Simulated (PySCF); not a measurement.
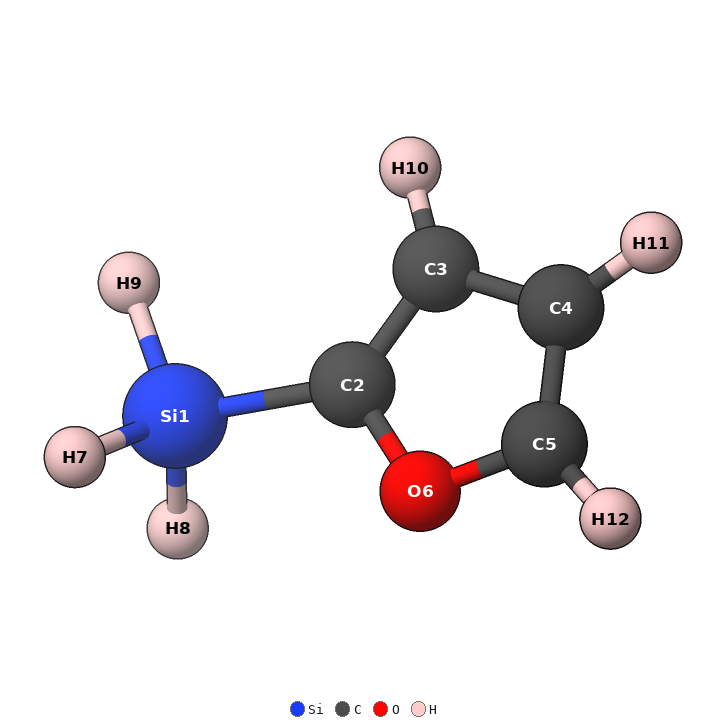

The computed structure is the end point of a PBE0-D3(BJ)/def2-SVP optimisation. No frequency run is at hand to confirm it as a minimum. Method: B3LYP/pcJ-1 indirect spin-spin coupling, non-relativistic, gas phase (PySCF 2.14.0). Isotopes: 13C, 1H, 17O, 29Si.

Give the spin–spin coupling constants of these pairs, with the number of bonds between them: Si1/H7, Si1/H8, Si1/C2, Si1/C3, Si1/O6, Si1/C4, Si1/H10.

```
    pair  bonds apart  J (Hz)
 Si1, H7            1  −223.3
 Si1, H8            1  −223.4
 Si1, C2            1   −89.8
 Si1, C3            2   −11.5
 Si1, O6            2    15.3
 Si1, C4            3    −4.2
Si1, H10            3    −1.8
```

Cost: the B3LYP/pcJ-1 indirect spin-spin coupling run behind this (12 atoms in its input) took 18 s (wall time) on one thread (processor not recorded).
